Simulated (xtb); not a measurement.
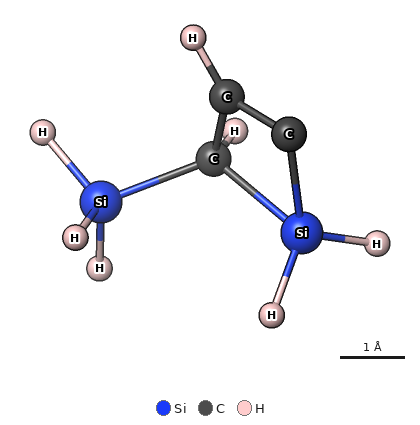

Fig. 1: The structure as given in the input (ball-and-stick view, seen at a tilt). Bond lengths as drawn: C–C 1.33 to 1.51 Å, C–H 1.08 to 1.09 Å, C–Si 1.88 to 1.96 Å and H–Si 1.46 to 1.47 Å.

Geometry relaxation, with input and output: C3H7Si2 (part 1 of 5)

- system: C3H7Si2, multiplicity 2
- method: GFN1-xTB (xtb 6.7.1)

The geometry comes from this level: GFN2-xTB.

Input file (mol.xyz)
```
12

Si    -1.142630    -0.422040     1.176230
C      0.387540     0.267420     0.304830
C      1.371340    -0.783940    -0.143250
C      1.442780    -0.549130    -1.446980
Si     0.208220     0.865970    -1.548170
H     -2.076230     0.680190     1.415590
H     -0.745660    -1.023050     2.452600
H     -1.762180    -1.440100     0.327900
H      0.887800     1.025770     0.912310
H      1.867280    -1.504990     0.482000
H     -1.104910     0.651790    -2.145200
H      0.666640     2.232100    -1.787870
```

Command:
```bash
xtb mol.xyz -u 1 --ohess vtight --gfn 1 | tee xtb.out
```

The program's output
```
* xtb version 6.7.1
   ID    Z sym.   atoms
    1   14 Si     1, 5
    2    6 C      2-4
    3    1 H      6-12

           -------------------------------------------------
          |                Calculation Setup                |
           -------------------------------------------------

          program call               : xtb mol.xyz -u 1 --ohess vtight --gfn 1
          coordinate file            : mol.xyz
          omp threads                :                     1

molecular fragmentation (1/2 indicates fragments):
111111111212
# atoms in fragment 1/2:    10     2
 fragment masses (1/2) :       97.24        2.02
CMA distance (Bohr)    :   2.485
constraining FC (au)   :  0.0500

           -------------------------------------------------
          |                 G F N 1 - x T B                 |
           -------------------------------------------------

      * Hamiltonian:
        H0-scaling (s, p, d)           1.850000    2.250000    2.000000
        zeta-weighting                 0.000000
      * Dispersion:
        s8                             2.400000
        a1                             0.630000
        a2                             5.000000
        s9                             0.000000
      * Repulsion:
        kExp                           1.500000
        rExp                           1.000000
      * Coulomb:
        alpha                          2.000000
        third order                    atomic
        anisotropic                    false
      * Halogen bond correction:
        rad-scale                      1.300000
        damping                        0.440000

          ...................................................
          :                      SETUP                      :
          :.................................................:
          :  # basis functions                  46          :
          :  # atomic orbitals                  44          :
          :  # shells                           26          :
          :  # electrons                        27          :
          :  # halogen bonds                     0          :
          :  max. iterations                   250          :
          :  Hamiltonian                  GFN1-xTB          :
          :  restarted?                      false          :
          :  GBSA solvation                  false          :
          :  PC potential                    false          :
          :  electronic temp.          300.0000000     K    :
          :  accuracy                    1.0000000          :
          :  -> integral cutoff          0.2500000E+02      :
          :  -> integral neglect         0.1000000E-07      :
          :  -> SCF convergence          0.1000000E-05 Eh   :
          :  -> wf. convergence          0.2000000E-04 e    :
          :  Broyden damping             0.4000000          :
          :  net charge                          0          :
          :  unpaired electrons                  1          :
          ...................................................

 iter      E             dE          RMSdq      gap      omega  full diag
   1    -13.8142311 -0.138142E+02  0.757E+00    2.36       0.0  T
   2    -13.8395462 -0.253151E-01  0.456E+00    2.12       1.0  T
   3    -13.8296504  0.989576E-02  0.957E-01    2.23       1.0  T
   4    -13.8427699 -0.131195E-01  0.290E-01    2.11       1.0  T
   5    -13.8434900 -0.720022E-03  0.503E-02    2.15       1.0  T
   6    -13.8435160 -0.260326E-04  0.111E-02    2.14       2.6  T
   7    -13.8435164 -0.385780E-06  0.467E-03    2.14       6.2  T
   8    -13.8435164 -0.254077E-07  0.145E-03    2.14      20.0  T
   9    -13.8435164 -0.894638E-08  0.557E-04    2.14      51.9  T
  10    -13.8435164 -0.138361E-08  0.114E-04    2.14     254.0  T
  11    -13.8435164 -0.818421E-10  0.434E-05    2.14     665.6  T

   *** convergence criteria satisfied after 11 iterations ***

         #    Occupation            Energy/Eh            Energy/eV
      -------------------------------------------------------------
         1        2.0000           -0.6588454             -17.9281
       ...           ...                  ...                  ...
         8        2.0000           -0.4734716             -12.8838
         9        2.0000           -0.4699338             -12.7876
        10        2.0000           -0.4680999             -12.7376
        11        2.0000           -0.4548124             -12.3761
        12        2.0000           -0.4330755             -11.7846
        13        2.0000           -0.4170511             -11.3485
        14        1.0000           -0.3359287              -9.1411 (HOMO)
        15                         -0.2572209              -6.9993 (LUMO)
        16                         -0.2212897              -6.0216
        17                         -0.1934208              -5.2632
        18                         -0.1760388              -4.7903
        19                         -0.1751397              -4.7658
       ...                                ...                  ...
        44                          1.5181084              41.3098
      -------------------------------------------------------------
                  HL-Gap            0.0787078 Eh            2.1417 eV
             Fermi-level           -0.3365323 Eh           -9.1575 eV

 SCC (total)                   0 d,  0 h,  0 min,  0.010 sec
 SCC setup                      ...        0 min,  0.000 sec (  0.633%)
 Dispersion                     ...        0 min,  0.000 sec (  0.291%)
 classical contributions        ...        0 min,  0.000 sec (  0.069%)
 integral evaluation            ...        0 min,  0.002 sec ( 22.450%)
 iterations                     ...        0 min,  0.003 sec ( 34.896%)
 molecular gradient             ...        0 min,  0.004 sec ( 39.557%)
 printout                       ...        0 min,  0.000 sec (  1.979%)

         :::::::::::::::::::::::::::::::::::::::::::::::::::::
         ::                     SUMMARY                     ::
         :::::::::::::::::::::::::::::::::::::::::::::::::::::
         :: total energy             -13.673200057913 Eh    ::
         :: gradient norm              0.040994547669 Eh/a0 ::
         :: HOMO-LUMO gap              2.141749457475 eV    ::
         ::.................................................::
         :: SCC energy               -13.843516412541 Eh    ::
         :: -> electrostatic           0.007697405063 Eh    ::
         :: repulsion energy           0.175292421967 Eh    ::
         :: dispersion energy         -0.004976067339 Eh    ::
         :: halogen bond corr.         0.000000000000 Eh    ::
         :: add. restraining           0.000000000000 Eh    ::
         :: total charge              -0.000000000000 e     ::
         :::::::::::::::::::::::::::::::::::::::::::::::::::::

      -----------------------------------------------------------
     |                   =====================                   |
     |                        A N C O P T                        |
     |                   =====================                   |
     |               Approximate Normal Coordinate               |
     |                Rational Function Optimizer                |
      -----------------------------------------------------------

          ...................................................
          :                      SETUP                      :
          :.................................................:
          :   optimization level         verytight          :
          :   max. optcycles                   240          :
          :   ANC micro-cycles                  20          :
          :   degrees of freedom                30          :
          :.................................................:
          :   RF solver                   davidson          :
          :   write xtbopt.log                true          :
          :   linear?                        false          :
          :   energy convergence         0.1000000E-06 Eh   :
          :   grad. convergence          0.2000000E-03 Eh/α :
          :   maximum RF displ.          1.0000000          :
          :   Hlow (freq-cutoff)         0.1000000E-01      :
          :   Hmax (freq-cutoff)         5.0000000          :
          :   S6 in model hess.         20.0000000          :
          ...................................................

generating ANC from exact Hessian ...
Using Lindh-Hessian (1995)
 Shifting diagonal of input Hessian by    8.8904157114827013E-003
 Lowest  eigenvalues of input Hessian
    0.000000    0.000000    0.000000    0.000000    0.000000    0.000000
    0.010000    0.011412    0.013074    0.016887    0.020273    0.020884
    0.023886    0.028268    0.031344    0.036815    0.037120    0.043073
 Highest eigenvalues
    0.623890    0.739953    0.901371    0.976567    1.308805    1.703398

........................................................................
.............................. CYCLE    1 ..............................
........................................................................

 iter      E             dE          RMSdq      gap      omega  full diag
   1    -13.8435164 -0.138435E+02  0.817E-06    2.14       0.0  T
   2    -13.8435164 -0.362377E-12  0.217E-06    2.14   13298.7  T
   3    -13.8435164 -0.568434E-13  0.917E-07    2.14   31493.2  T
     SCC iter.                  ...        0 min,  0.001 sec
     gradient                   ...        0 min,  0.004 sec
 * total energy  :   -13.6732001 Eh     change       -0.7831957E-11 Eh
   gradient norm :     0.0409947 Eh/α   predicted     0.0000000E+00 (-100.00%)
   displ. norm   :     0.2733572 α      lambda       -0.6028932E-02
   maximum displ.:     0.1445297 α      in ANC's #5, #17, #7, ...

........................................................................
.............................. CYCLE    2 ..............................
........................................................................

 iter      E             dE          RMSdq      gap      omega  full diag
   1    -13.8445330 -0.138445E+02  0.101E-01    2.32       0.0  T
   2    -13.8446085 -0.754908E-04  0.523E-02    2.34       1.0  T
   3    -13.8446163 -0.780813E-05  0.260E-02    2.33       1.1  T
   4    -13.8446165 -0.235063E-06  0.406E-03    2.33       7.1  T
   5    -13.8446166 -0.173288E-07  0.126E-03    2.33      22.9  T
   6    -13.8446166 -0.112988E-07  0.640E-04    2.33      45.1  T
   7    -13.8446166 -0.203539E-08  0.115E-04    2.33     251.2  T
   8    -13.8446166 -0.809948E-10  0.137E-05    2.33    2100.6  T
     SCC iter.                  ...        0 min,  0.002 sec
     gradient                   ...        0 min,  0.004 sec
 * total energy  :   -13.6771995 Eh     change       -0.3999423E-02 Eh
   gradient norm :     0.0160420 Eh/α   predicted    -0.3239723E-02 ( -19.00%)
   displ. norm   :     0.1630097 α      lambda       -0.1220409E-02
   maximum displ.:     0.0757340 α      in ANC's #2, #5, #17, ...

........................................................................
.............................. CYCLE    3 ..............................
........................................................................

 iter      E             dE          RMSdq      gap      omega  full diag
   1    -13.8458916 -0.138459E+02  0.556E-02    2.43       0.0  T
   2    -13.8459199 -0.282657E-04  0.310E-02    2.44       1.0  T
   3    -13.8459226 -0.276519E-05  0.151E-02    2.44       1.9  T
   4    -13.8459226 -0.793742E-08  0.325E-03    2.44       8.9  T
   5    -13.8459227 -0.297328E-07  0.772E-04    2.44      37.4  T
   6    -13.8459227 -0.270045E-08  0.526E-04    2.44      54.9  T
   7    -13.8459227 -0.127061E-08  0.580E-05    2.44     497.4  T
   8    -13.8459227 -0.185771E-10  0.508E-06    2.44    5687.1  T
     SCC iter.                  ...        0 min,  0.002 sec
     gradient                   ...        0 min,  0.004 sec
 * total energy  :   -13.6778768 Eh     change       -0.6772916E-03 Eh
   gradient norm :     0.0048748 Eh/α   predicted    -0.6264191E-03 (  -7.51%)
   displ. norm   :     0.0693911 α      lambda       -0.8080315E-04
   maximum displ.:     0.0570094 α      in ANC's #2, #1, #4, ...

........................................................................
.............................. CYCLE    4 ..............................
........................................................................

 iter      E             dE          RMSdq      gap      omega  full diag
   1    -13.8463705 -0.138464E+02  0.709E-03    2.45       0.0  T
   2    -13.8463711 -0.515202E-06  0.496E-03    2.45       5.8  T
   3    -13.8463711 -0.658294E-07  0.249E-03    2.45      11.6  T
   4    -13.8463711  0.103566E-08  0.756E-04    2.45      38.2  T
   5    -13.8463711 -0.304282E-08  0.163E-04    2.45     176.9  T
   6    -13.8463711 -0.706191E-10  0.831E-05    2.45     347.4  T
     SCC iter.                  ...        0 min,  0.002 sec
     gradient                   ...        0 min,  0.004 sec
 * total energy  :   -13.6779390 Eh     change       -0.6221114E-04 Eh
   gradient norm :     0.0027812 Eh/α   predicted    -0.4059523E-04 ( -34.75%)
   displ. norm   :     0.1079690 α      lambda       -0.8206813E-04
   maximum displ.:     0.0878034 α      in ANC's #2, #1, #4, ...

........................................................................
.............................. CYCLE    5 ..............................
........................................................................
```

Timing: the xtb run behind this (12 atoms in its input) needed 0.72 s of wall time on one thread of Arm Neoverse V2. The host was shared with other jobs.
